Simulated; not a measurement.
# Te2Pd monolayer (1T) under uniaxial strain along the armchair direction, normal to a, with the width clamped, part 2 of 3

Aim: how do the optical modes of Te2Pd monolayer (1T) shift and split under this strain?

DFT PBEsol, scalar-relativistic, plane waves, PAW; PAW set soft_1.

So far. Step 4 (Tight relaxation): The largest force component left is 0.30 meV/Å, within the tolerances set.

## Step 5: Zone-centre response at rest

The force constants come from the linear response of the density to a displacement.

The modes at rest are the reference of the series.

Contents of input.yaml:

```yaml
crystal:
  lattice:
    - [3.964364127, 0.0, 0.0]
    - [-1.9821820635, 3.4332400439, 0.0]
    - [0.0, 0.0, 30.424]
  atoms:
    - { symbol: Pd, position: [0.0, 0.0, 0.328687878] }
    - { symbol: Te, position: [0.3333333333, 0.6666666667, 0.3735710559] }
    - { symbol: Te, position: [0.6666666667, 0.3333333333, 0.2838047001] }
  periodic: [true, true, false]
kpoints:
  mp_grid: { grid: [12, 12, 1] }
hamiltonian:
  xc: pbesol
  pseudopotentials: { kind: paw, paw: { folder: soft_1 }, xc_functional: pbe }
scf:
  occupations: { method: gaussian, width: 0.02 }
output:
  eigenvalues: true
phonons:
  method: dfpt
```

Started as:

```
$ dft run input.yaml --threads 4 --pin off --max-ram 16384MiB --backend cpu --events-out ev --progress --plain --runs-dir out
```

Numbers of over 12 decimals in the logs are rounded to 6 here.

The log of the run:

```text
Warning: crystal.symmetry: narrowed to the stabiliser of the run's FFT grids — unitary ops 12 → 6. A phonons.method: dfpt run fills in the rows of the dynamical matrix that it does not solve by its symmetry operations, which is exact only for operations that map its FFT grids onto themselves: filled in by any other, the frequencies could depend on the order in which like atoms are typed, or, by more than the grids' own error, on where the crystal sits among the grids' points. Excluded: 6 operations. The run can therefore solve more perturbations, solve them on more k-points, or both, and cost more. [rest of the remark cut]
[...]
Crystal: 3 atoms, lattice volume = 414.089 Å³
Basis set: ecut = 420 eV, 8201 PW (Γ), exchange–correlation on 54×54×432 points (8 copies of the dense FFT grid, shifted against one another)
Bands: 30, of which v1, the nominal top of the filled ones, is band 25 counted from 1 (24 counted from 0)
Symmetry: 12 space group operations
k-points: 43 of 144 (irreducible under 2 space group operations, time reversal used)
[...]
SCF iter   1: F=—  HF=-20714.157301 eV  |F-HF|=—  |Δ(HF+E_count)|=         —  Δρ=6.44e-2  dr2=2.58e1  ethr=3.10e-3  ⟨swp⟩=18.9  Hψ=10367  notcnv=0
[...]
SCF iter  13: F=-20710.537117 eV  HF=-20710.537117 eV  |F-HF|=1.42e-10  |Δ(HF+E_count)|=  1.38e-10  Δρ=1.41e-8  dr2=8.20e-13  ethr=1.00e-12  ⟨swp⟩=23.6  Hψ=10010  notcnv=0
SCF 1 converged in 13 iterations: F = -20710.537117 eV  dr2 = 8.20e-13
[...]
DFPT response loops at Γ: preconditioner auto → none (the input reference at scf.mixing.eps_inf says where Resta's filter doesn't serve); β = 0.50; Broyden in place of MSR1
SCF converged after 13 iterations
Free energy (F): -20710.537117 eV
[...]
Internal energy: -20710.537117 eV  (E = F + TS)
E sigma→0 (E₀):  -20710.537117 eV
Fermi energy:    -4.468489 eV
[...]
--- Band table (eV; the first three rows and the last of 43) ---
  k-point 0: bands = [... 21 lower, -6.6774, -5.3688, -4.5888, -4.5888, -2.8299, -2.8299, -0.6735 (-0.6746°), -0.6290, ... 1 higher]
  k-point 1: bands = [... 21 lower, -6.7496, -5.2643, -4.9396, -4.6970, -3.2976, -2.9030, -0.5250 (-0.5265°), -0.3957, ... 1 higher]
  k-point 2: bands = [... 21 lower, -6.9900, -5.6768, -5.0268, -4.9589, -4.1270, -3.0173, -0.2290 (-0.2308°), -0.1098, ... 1 higher]
  k-point 42: bands = [... 21 lower, -7.8655, -7.2076, -6.8978, -5.8982, -4.3464, -3.5327, 0.5448 (0.5449°), 0.7157, ... 1 higher]
  ° read free of the cell's end (the report's vacuum.weakly_bound_levels)
--- Phonons (Γ-DFPT): 6 representative perturbations + reference, on 43 of 144 k-points (Σ response iterations 24) ---
  ASR residual: 4.246e-5 → 0.000e0 eV/Å²; symmetrization residual: 4.637e-5 eV/Å²
  The last average, over the group as it would stand without the narrowing to the FFT grids, took up to 1.189e-5 eV/Å² of the zone centre's force constants
  ASR residual per site (eV/Å²): 4.25e-5 1.33e-5 2.21e-5
  Γ frequencies (cm⁻¹): 0.00 0.00 0.00 122.13 122.13 141.63 201.35 201.35 205.06
  non-analytic LO–TO correction: not included (Born effective charges unavailable; polar crystals: no LO–TO splitting at Γ)
```

Elapsed: 38 s, on 4 threads of AMD EPYC 9R45, shared host; peak memory 2 GiB; 2.3 min of CPU time.

In the SCF lines HF is the Harris–Foulkes energy and dr2 the Hartree energy of the density residual, in eV; the loop may stop once dr2 is under the threshold and the program's other checks hold. Hψ counts applications of the Hamiltonian.

This step gave:

* sum-rule residual before enforcement: 4.25e-5 eV/Å²
* point group: -3m
* highest optical mode at the zone centre (no LO-TO term): 205.1 cm⁻¹
* lowest optical zone-centre mode: 122.1 cm⁻¹

Without the LO-TO term. Patterns of degenerate modes are one choice out of their space. Modes at Γ, with each element's share of the kinetic energy:

```
mode  frequency (cm⁻¹)  symmetry  Pd %  Te %
   1               0.0  acoustic    29    71
   2               0.0  acoustic    29    71
   3               0.0  acoustic    29    71
   4             122.1        Eg     0   100
   5             122.1        Eg     0   100
   6             141.6       A1g     0   100
   7             201.3        Eu    71    29
   8             201.3        Eu    71    29
   9             205.1       A2u    71    29
```

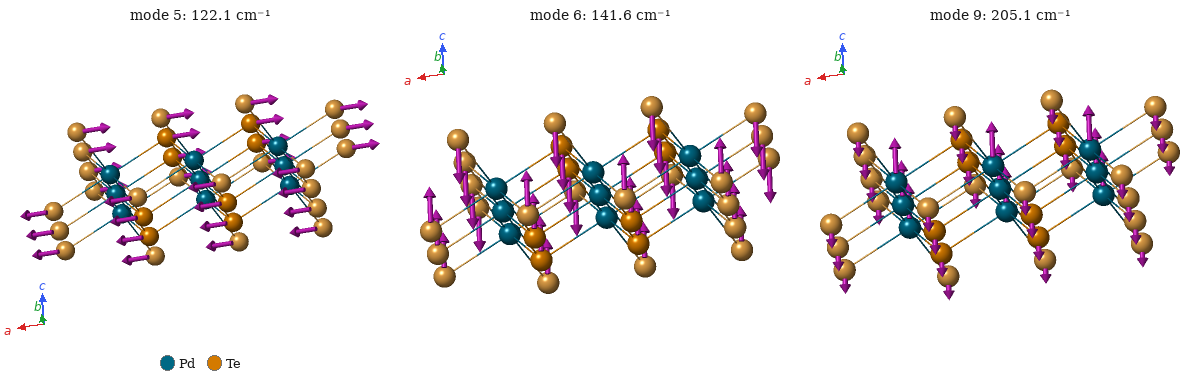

Displacement patterns of modes 5, 6 and 9 at Γ; arrows are exaggerated. 2×2×1 cells are drawn. Some periodic images of atoms are drawn too.

Before it was imposed, the acoustic sum rule was missed by 4.2e-5 eV/Å². Small misses are needed for a sound result but don't prove that mesh and cutoff are converged. The lowest optical mode is real, 122 cm⁻¹.

## Step 6: Relaxation of a member: uniaxial strain of -1 % along the armchair direction, normal to a, with the width clamped

The cell takes a uniaxial strain of -1 % along the armchair direction, normal to a, with the width clamped. The cell is held, and the atoms relax in it.

input.yaml, as its differences from that of step 5:

```diff
@@ -3,3 +3,3 @@
     - [3.964364127, 0.0, 0.0]
-    - [-1.9821820635, 3.4332400439, 0.0]
+    - [-1.9821820635, 3.3989076434, 0.0]
     - [0.0, 0.0, 30.424]
@@ -18,4 +18,8 @@
 output:
+  forces: true
+  stress: true
   eigenvalues: true
-phonons:
-  method: dfpt
+relax:
+  adjacent_minimum: "off"
+  f_tol: 0.001
+  max_steps: 60
```

The log of the run:

```text
[...]
--- Relaxed structure (5 steps of the walk, 4 accepted, 0 SCFs on fresh bases) ---
  F+E_penalty+E_count = -20710.53486957 eV   max|allowed force component| = 5.261e-6 eV/Å
  cell:  # Å, volume = 409.9484 Å³
    - [3.964364127, 0.0, 0.0]
    - [-1.9821820635, 3.3989076434, 0.0]
    - [0.0, 0.0, 30.424]
  atoms:
    - { symbol: Pd, position: [0.0, 0.0, 0.328687878] }
    - { symbol: Te, position: [0.334510, 0.669020, 0.373946] }
    - { symbol: Te, position: [0.665490, 0.330980, 0.283430] }
[key lines of the parts left out:]
SCF converged after 4 iterations
Free energy (F): -20710.534870 eV
Fermi energy:    -4.434501 eV
P = ½ c Tr σ = 0.3479 N/m
```

Elapsed: 17 s, on 4 threads; peak memory 0.99 GiB; 66 s of CPU time.

The steps of the relaxation:

```
step  energy less that of the first step (eV)  largest force component (eV/Å)
   1                                   0.0000                          0.1102
   2                                   0.0050                          0.2378
   3                                  -0.0017                          0.0095
   4                                  -0.0017                          0.0017
   5                                  -0.0017                          0.0000
```

Relaxation step 2 was tried and not accepted.

The run keeps the 4 symmetry operations that it works with, so distortions that break them were not tested.

The atoms that moved most (Å):

```
atom     dx      dy      dz  length
 Te2  0.000   0.008   0.011   0.014
 Te3  0.000  -0.008  -0.011   0.014
```

The relaxed structure:

```xyz
3
Lattice="3.9644 0.0000 0.0000 -1.9822 3.3989 0.0000 0.0000 0.0000 30.4240" Properties=species:S:1:pos:R:3
Pd    0.0000    0.0000   10.0000
Te    0.0000    2.2739   11.3769
Te    1.9822    1.1250    8.6231
```

Numbers from this step:

```yaml
gap_on_the_k_mesh: 0.1261 eV
area_per_atom: 4.492 Å²
```

The largest force component left is 0.0053 meV/Å.

## Step 7: Modes of this member: uniaxial strain of -1 % along the armchair direction, normal to a, with the width clamped

The zone-centre modes follow for uniaxial strain of -1 % along the armchair direction, normal to a, with the width clamped.

input.yaml, the sections that differ from step 6:

```yaml
crystal:
  lattice:
    - [3.964364127, 0.0, 0.0]
    - [-1.9821820635, 3.3989076434, 0.0]
    - [0.0, 0.0, 30.424]
  atoms:
    - { symbol: Pd, position: [0.0, 0.0, 0.328687878] }
    - { symbol: Te, position: [0.3345100037, 0.6690200074, 0.373946082] }
    - { symbol: Te, position: [0.6654899963, 0.3309799926, 0.283429674] }
  periodic: [true, true, false]
output:
  eigenvalues: true
phonons:
  method: dfpt
# kpoints, hamiltonian, scf: as in step 6
# relax: removed
```

The log of the run:

```text
[...]
Crystal: 3 atoms, lattice volume = 409.948 Å³
Basis set: ecut = 420 eV, 8121 PW (Γ), exchange–correlation on 54×54×432 points (8 copies of the dense FFT grid, shifted against one another)
Bands: 30, of which v1, the nominal top of the filled ones, is band 25 counted from 1 (24 counted from 0)
Symmetry: 4 space group operations
k-points: 43 of 144 (irreducible under 2 space group operations, time reversal used)
[...]
SCF iter   1: F=—  HF=-20714.150614 eV  |F-HF|=—  |Δ(HF+E_count)|=         —  Δρ=6.46e-2  dr2=2.57e1  ethr=3.10e-3  ⟨swp⟩=18.8  Hψ=10279  notcnv=0
[...]
SCF iter  13: F=-20710.534870 eV  HF=-20710.534870 eV  |F-HF|=6.55e-11  |Δ(HF+E_count)|=  5.20e-10  Δρ=1.53e-8  dr2=1.53e-12  ethr=1.00e-12  ⟨swp⟩=23.4  Hψ=9659  notcnv=0
SCF 1 converged in 13 iterations: F = -20710.534870 eV  dr2 = 1.53e-12
[...]
SCF converged after 13 iterations
Free energy (F): -20710.534870 eV
[...]
Internal energy: -20710.534870 eV  (E = F + TS)
E sigma→0 (E₀):  -20710.534870 eV
Entropy (-TS):   -0.000000 eV (-0.000 meV/atom)
Fermi energy:    -4.434488 eV
[...]
--- Band table (eV; the first three rows and the last of 43) ---
  k-point 0: bands = [... 21 lower, -6.7076, -5.3976, -4.5808, -4.4954, -2.7836, -2.7745, -0.6679 (-0.6691°), -0.5943, ... 1 higher]
  k-point 1: bands = [... 21 lower, -6.7747, -5.2815, -4.8639, -4.6883, -3.2585, -2.8656, -0.5206 (-0.5221°), -0.3723, ... 1 higher]
  k-point 2: bands = [... 21 lower, -6.9990, -5.6124, -5.0175, -4.9836, -4.1066, -2.9977, -0.2195 (-0.2213°), -0.0928, ... 1 higher]
  k-point 42: bands = [... 21 lower, -7.8770, -7.1977, -6.8961, -5.9155, -4.3608, -3.5294, 0.5527 (0.5527°), 0.7073, ... 1 higher]
  ° read free of the cell's end (the report's vacuum.weakly_bound_levels)
[...]
ASR residual: 8.643e-5 → 0.000e0 eV/Å²; symmetrization residual: 4.394e-5 eV/Å²
[...]
ASR residual per site (eV/Å²): 8.64e-5 2.68e-5 2.30e-5
  Γ frequencies (cm⁻¹): 0.00 0.00 0.00 122.22 122.94 142.07 203.42 204.20 206.96
[...]
```

Wall time 53 s (4 threads); peak memory 2 GiB.

This step gave:

```yaml
sum_rule_residual_before_enforcement: 8.64e-5 eV/Å²
point_group: 2/m
highest_optical_mode_at_the_zone_centre_no_lo_to_term: 207.0 cm⁻¹
lowest_optical_zone_centre_mode: 122.2 cm⁻¹
```

Without the LO-TO term. Patterns of degenerate modes are one choice out of their space. Modes at Γ, with each element's share of the kinetic energy:

```
mode  frequency (cm⁻¹)  symmetry  Pd %  Te %
   1               0.0  acoustic    29    71
   2               0.0  acoustic    29    71
   3               0.0  acoustic    29    71
   4             122.2        Bg     0   100
   5             122.9        Ag     0   100
   6             142.1        Ag     0   100
   7             203.4        Au    71    29
   8             204.2        Bu    71    29
   9             207.0        Bu    71    29
```

The lowest optical mode is real, 122 cm⁻¹, and the highest lies at 207.0 cm⁻¹.

## Step 8: Relaxation of a member: uniaxial strain of +5 % along the armchair direction, normal to a, with the width clamped

The cell takes a uniaxial strain of +5 % along the armchair direction, normal to a, with the width clamped. The cell is held, and the atoms relax in it.

input.yaml, the sections that differ from step 7:

```yaml
crystal:
  lattice:
    - [3.964364127, 0.0, 0.0]
    - [-1.9821820635, 3.6049020459, 0.0]
    - [0.0, 0.0, 30.424]
  atoms:
    - { symbol: Pd, position: [0.0, 0.0, 0.328687878] }
    - { symbol: Te, position: [0.3293522959, 0.6587045919, 0.3721283382] }
    - { symbol: Te, position: [0.6706477041, 0.3412954081, 0.2852474178] }
  periodic: [true, true, false]
output:
  forces: true
  stress: true
  eigenvalues: true
relax:
  adjacent_minimum: "off"
  f_tol: 0.001
  max_steps: 60
# kpoints, hamiltonian, scf: as in step 7
# phonons: removed
```

The log of the run:

```text
[...]
Crystal: 3 atoms, lattice volume = 434.794 Å³
Basis set: ecut = 420 eV, 8487 PW (Γ), exchange–correlation on 54×60×432 points (8 copies of the dense FFT grid, shifted against one another)
Bands: 30, of which v1, the nominal top of the filled ones, is band 25 counted from 1 (24 counted from 0)
Symmetry: 4 space group operations
[...]
--- Relaxed structure (5 steps of the walk, 4 accepted, 0 SCFs on fresh bases) ---
  F+E_penalty+E_count = -20710.48379296 eV   max|allowed force component| = 4.704e-5 eV/Å
  cell:  # Å, volume = 434.7938 Å³
    - [3.964364127, 0.0, 0.0]
    - [-1.9821820635, 3.6049020459, 0.0]
    - [0.0, 0.0, 30.424]
  atoms:
    - { symbol: Pd, position: [0, 0, 0.328688] }
    - { symbol: Te, position: [0.328529, 0.657059, 0.371776] }
    - { symbol: Te, position: [0.671471, 0.342941, 0.285600] }
[key lines of the parts left out:]
SCF converged after 4 iterations
Free energy (F): -20710.483793 eV
Fermi energy:    -4.489996 eV
P = ½ c Tr σ = -1.5736 N/m
```

Run time: 17 s. Hardware: 4 threads; peak memory 1 GiB.

The steps of the relaxation:

```
step  energy less that of the first step (eV)  largest force component (eV/Å)
   1                                   0.0000                          0.0938
   2                                   0.0072                          0.2723
   3                                  -0.0012                          0.0063
   4                                  -0.0012                          0.0028
   5                                  -0.0012                          0.0000
```

Relaxation step 2 was tried and not accepted.

Forces are held to the 4 operations that the run works with; a distortion that breaks them can't arise in this run.

The atoms that moved most (Å):

```
atom     dx      dy      dz  length
 Te2  0.000  -0.006  -0.011   0.012
 Te3  0.000   0.006   0.011   0.012
```

The relaxed structure:

```xyz
3
Lattice="3.9644 0.0000 0.0000 -1.9822 3.6049 0.0000 0.0000 0.0000 30.4240" Properties=species:S:1:pos:R:3
Pd    0.0000    0.0000   10.0000
Te    0.0000    2.3686   11.3109
Te    1.9822    1.2363    8.6891
```

This step gave:

```
gap on the k-mesh : 0.2369 eV
area per atom     : 4.764 Å²
```

The largest force component left is 0.047 meV/Å.

(Continued in part 3 of 3.)

[Logs are printed without paths, hosts, clocks, repeated set-up lines and the standing remarks that a program may print on its own settings, such as how far it seeks lower states.]

[Hosts, paths, dates, database ids (printed as entryN), source tags and the programs' standing remarks are cut or masked in the printed files.]
